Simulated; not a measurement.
# Calculations on GaH₄F

Part 1: Relaxation

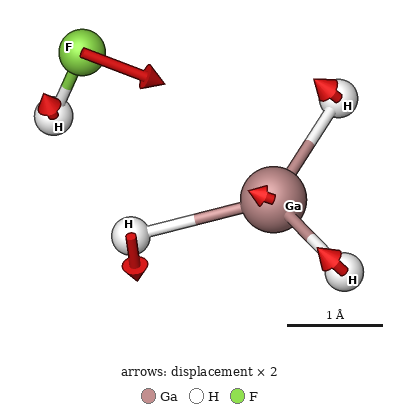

A relaxation of GaH$_{4}$F. The starting structure is drawn; red arrows show the displacements, magnified 2 times. The two geometries are superimposed by the best rigid fit.

Style: ball-and-stick. Shown from a free direction.

The run was meant to prepare an end point of a later path (reaction) calculation, from a guessed geometry; whether the relaxed structure still is that end point isn't judged here.

Theory: RKS B3LYP-D4/def2-SVP. Set-up: no spin polarisation; force threshold 0.03 eV/Å; at most 50 steps.

Question: Which element moves most?

Answer: Fluorine: up to 0.49 Å, against 0.33 Å for hydrogen.

Question: What happened in the run?

Answer: The F atom moves most after the best rigid fit: 0.49 Å. Largest moves by element: F 0.49 Å, H 0.33 Å, Ga 0.15 Å. Among the contacts that change: F–Ga 2.891 → 2.292 Å, Ga–H 1.577 → 1.591 Å, Ga–H 1.566 → 1.572 Å, F–H 0.929 → 0.934 Å. After 10 accepted moves (11 points after the start) the energy has fallen by 3.55 kcal/mol. The largest force component goes from 0.32 to 0.0054 eV/Å. The line search rejected the trial step at point 10 of the run, counted from 0. The run took 23 s on 1 thread of Arm Neoverse V1, with other jobs on the host, peak memory 0.12 GiB.

Part 2: Relaxation

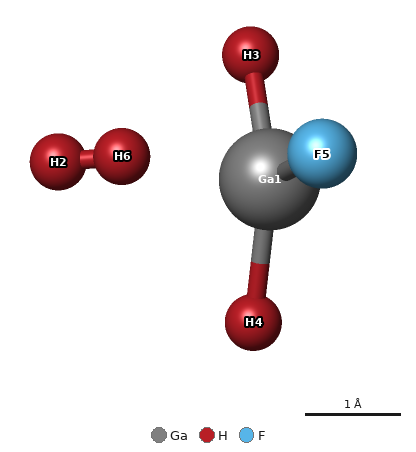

Starting structure of GaH4F. The picture is a ball-and-stick view, seen from a free direction.

The run was meant to prepare an end point of a later path (reaction) calculation, from a guessed geometry; whether the relaxed structure still is that end point isn't judged here.

Theory: RKS B3LYP-D4/def2-SVP.

Input
```yaml
crystal:
  periodic: [false, false, false]
  atoms:
    - { symbol: Ga, position_ang: [0.024781, -0.436639, -0.438169] }
    - { symbol: H, position_ang: [0.004576, -0.033977, 2.30182] }
    - { symbol: H, position_ang: [1.438509, 0.143218, -0.752791] }
    - { symbol: H, position_ang: [-1.413763, 0.101945, -0.70398] }
    - { symbol: F, position_ang: [0.058299, -1.992861, 0.330212] }
    - { symbol: H, position_ang: [0.015998, -0.693585, 2.015209] }
basis:
  gaussian: { orbitals: def2-SVP }
hamiltonian:
  xc: b3lyp
  dispersion: d4
relax:
  f_tol: 0.03
  max_steps: 50
output:
  orbitals: {}
```

Run as
```bash
dft run input.yaml --threads 1 --pin off --max-ram 2048MiB --backend cpu --events-out ev --progress --plain --runs-dir out
```

### Where does the relaxation end?

The energy falls by 0.095 eV in 5 accepted moves (6 points after the start). Largest force component: 1.7 eV/Å at the start, 0.0066 eV/Å at the end. The line search rejected the trial step at point 2 of the run, counted from 0. The atom that moves furthest after the best rigid fit is F5 (0.34 Å). By element the largest moves are F 0.34 Å, H 0.21 Å, Ga 0.06 Å. Near-neighbour distances that change, for instance: H2–H6 0.719 → 0.763 Å, Ga1–F5 1.736 → 1.769 Å.

History of the run:

| step | E − E(0), eV | largest force component, eV/Å | note |
| --- | --- | --- | --- |
| 0 | 0.0000 | 1.6632 |  |
| 1 | -0.0798 | 0.2681 |  |
| 2 | -0.0757 | 0.3013 | rejected |
| 3 | -0.0861 | 0.1620 |  |
| 4 | -0.0936 | 0.0303 |  |
| 5 | -0.0946 | 0.0300 |  |
| 6 | -0.0950 | 0.0066 |  |

Final geometry:

```xyz
6

Ga    0.0201   -0.4803   -0.4001
H     0.0112    0.1383    2.1734
H     1.4346    0.1478   -0.6077
H    -1.4176    0.0963   -0.5970
F     0.0529   -2.1906    0.0524
H     0.0271   -0.6234    2.1314
```

The end point in the same view:

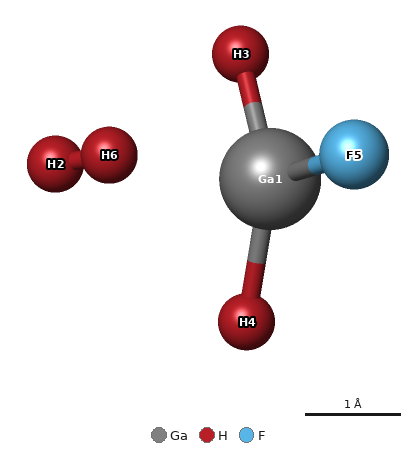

Part 3: Path

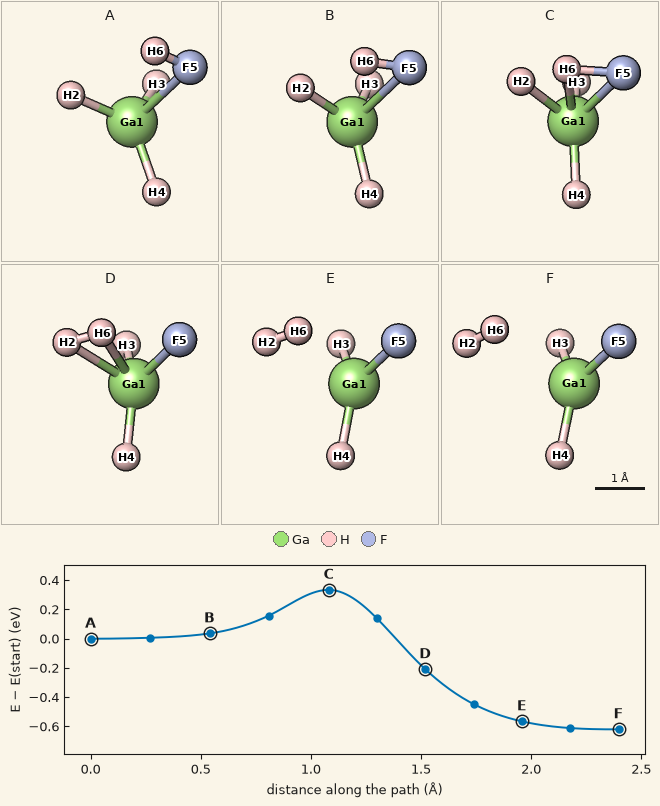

NEB run on GaH$_{4}$F, made up at the start of GaH$_{3}$ and HF. Images are numbered from 0 (start) to 10 (end). Frames A to F are images 0, 2, 4, 6, 8, 10. Style: ball-and-stick. Shown from a free direction.

Level of theory: RKS B3LYP-D4/def2-SVP. Run with 9 movable images; climbing image; force threshold 0.05 eV/Å; iteration limit 60; starting path through a guess of the saddle point.

Question: Describe the mechanism and the energy profile.

Answer: The highest point, image 4, lies 0.33 eV above the start and 0.95 eV above the end; the end is at −0.62 eV relative to the start. Breaking: F5–H6 (0.93 → 1.18 at the top → 2.60 Å), Ga1–H2 (1.59 → 1.79 at the top → 2.65 Å). Forming: H2–H6 (2.35 → 1.04 at the top → 0.76 Å). The band converged in 9 iterations, with a climbing image at the top. At the top, the vibrational analysis gives one imaginary mode (1001i cm⁻¹), as a transition state must have.

The run took 2.6 min on 1 thread of Arm Neoverse V1 (shared host), peak memory 0.12 GiB.
